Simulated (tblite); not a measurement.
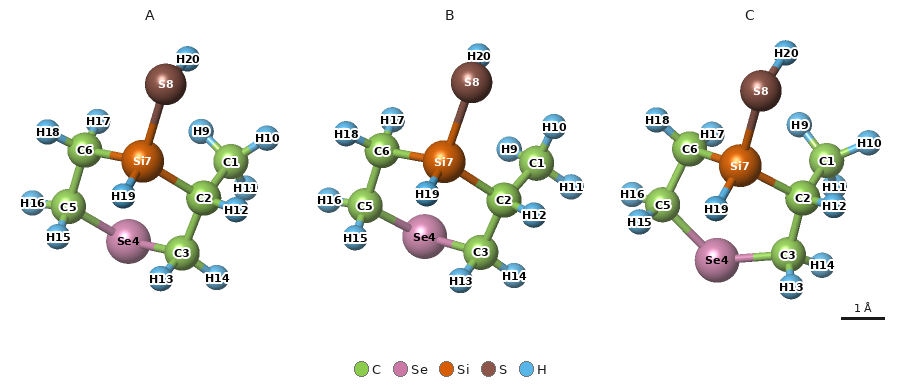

3 geometries from one relaxation of C5H12SSeSi, in shuffled order. Style: ball-and-stick. Shown at a tilt.

All numbers below come from GFN2-xTB geometry optimisation, gas phase in tblite 0.8.0. 

Order the frames from highest to lowest energy.

C, A, B. They are steps 0, 41, 123, at +24.3 kcal/mol, +2.17 kcal/mol relative to the last. Over 123 geometry steps the energy falls by 24.3 kcal/mol. The atom that moves furthest after the best rigid fit is H11 (1.03 Å). Largest moves by element: H 1.03 Å, Se 0.90 Å, S 0.40 Å, C 0.29 Å, Si 0.13 Å. Some distances before and after: Se4–Si7 3.251 → 3.506 Å, S8–H20 1.414 → 1.324 Å, C3–Se4 1.896 → 1.969 Å, Se4–C5 1.921 → 1.968 Å. Bond angles that change, for instance: C3–Se4–C5 115.6° → 98.1°, Si7–S8–H20 107.4° → 97.0°, S8–Si7–H19 111.8° → 103.5°. Among other motions, torsion angles change about C1–C2 by about 50°, C3–Se4 by about 45°, Se4–C5 by about 35°.

The GFN2-xTB geometry optimisation behind this (20 atoms in its input) needed 2.3 s on one thread of Arm Neoverse N1, with a peak memory of 0.18 GiB. The host was shared with other jobs, which can slow a run.
